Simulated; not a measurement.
# Electronic density of states of amorphous C:H with 20 at. % H

Amorphous C:H with 20 at. % H. The cell has 88 atoms. It was melted and quenched with a machine-learned potential, then relaxed with the functional used here. A PBE calculation by the program (a plane-wave cutoff of 420 eV and the Γ point alone). The curves show what each element contributes.

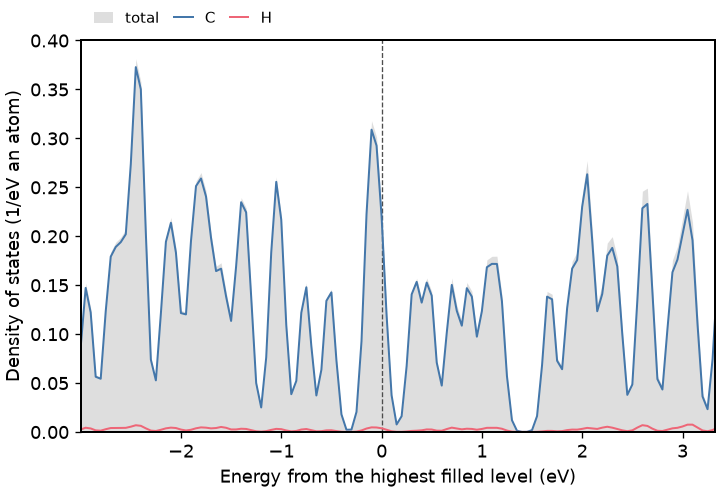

The gap between the highest filled and the lowest empty level is 0.3 eV. Only the Γ point was run; other k-points may narrow this a little. The uppermost 1.5 eV of filled states are almost all C p. In the first eV above the gap, C p has the largest share (about 90 %). The coloured curves come from projections on atomic orbitals, which miss part of the empty states. PBE as a rule gives too small a gap. Another cell of the same composition would give somewhat different levels, above all at the edges of the gap, where single levels can stand apart from the rest.

Run time: 13 s on 4 threads of Arm Neoverse N1, shared host (SCF and DOS, PBE+D3(BJ), H9C35, 88 atoms, k-mesh 1×1×1, cutoff 420 eV).
